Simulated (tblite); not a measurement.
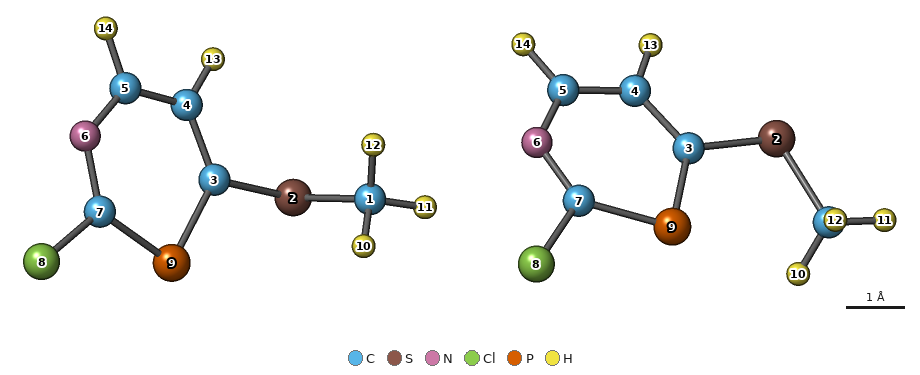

Two geometries of C5H5ClNPS, drawn at one scale. One is the start of a relaxation, the other its converged end. The picture is a ball-and-stick view, seen at a tilt.

Level of theory: GFN2-xTB geometry optimisation, gas phase in tblite. 

Q: Which of the two is the end point?

A: The right one is the relaxed one. Over 111 geometry steps the energy falls by 12.7 kcal/mol. The largest move after the best rigid fit is that of H12, 1.41 Å. Largest moves by element: H 1.41 Å, S 1.26 Å, P 1.11 Å, C 0.70 Å, Cl 0.62 Å, N 0.30 Å. Some distances before and after: C3–P9 1.836 → 1.760 Å, C7–P9 1.820 → 1.755 Å, N6–C7 1.343 → 1.299 Å, S2–C3 1.789 → 1.754 Å. Bond angles that change, for instance: Cl8–C7–P9 119.6° → 113.7°, N6–C7–P9 126.4° → 130.7°, C4–C5–N6 128.7° → 125.3°. Among other motions, torsion angles change about S2–C3 by about 85°.

Cost: the GFN2-xTB geometry optimisation behind this (14 atoms in its input) took 1 s of wall time on one thread of Arm Neoverse V1, with a peak memory of 0.17 GiB. The host was shared with other jobs, which can slow a run.
